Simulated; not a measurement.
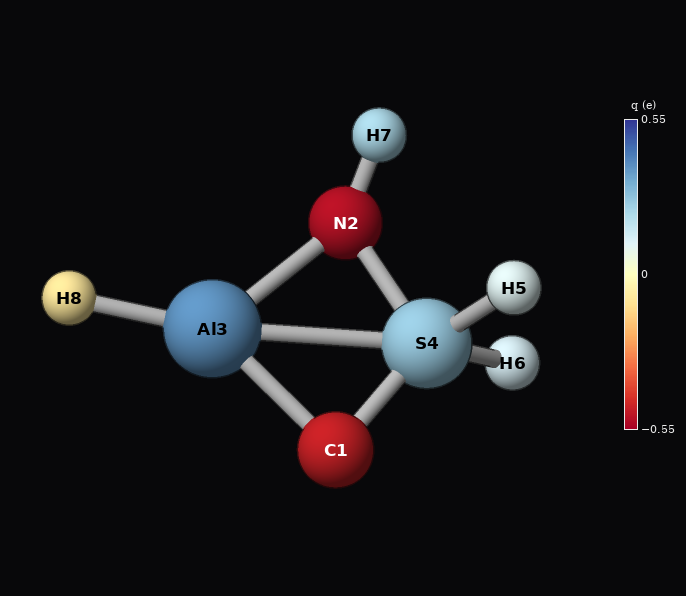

Atoms are coloured by their Mulliken charges. The computed structure is the end point of a PBE0-D4/def2-TZVP optimisation. No frequency run is at hand to confirm it as a minimum. Properties computed with RKS PBE0-D4/def2-TZVP.

List the Mulliken charges.

| atom | value (e) |
| --- | --- |
| C1 | −0.47 |
| N2 | −0.51 |
| Al3 | 0.37 |
| S4 | 0.25 |
| H5 | 0.10 |
| H6 | 0.12 |
| H7 | 0.21 |
| H8 | −0.08 |

Mulliken values depend strongly on the basis set and can even reverse the polarity of a bond.

The PBE0-D4/def2-TZVP run behind this (8 atoms in its input) took 40 s of wall time on 2 threads of Intel Xeon 6975P-C. The host was shared with other jobs. The program was a development build.
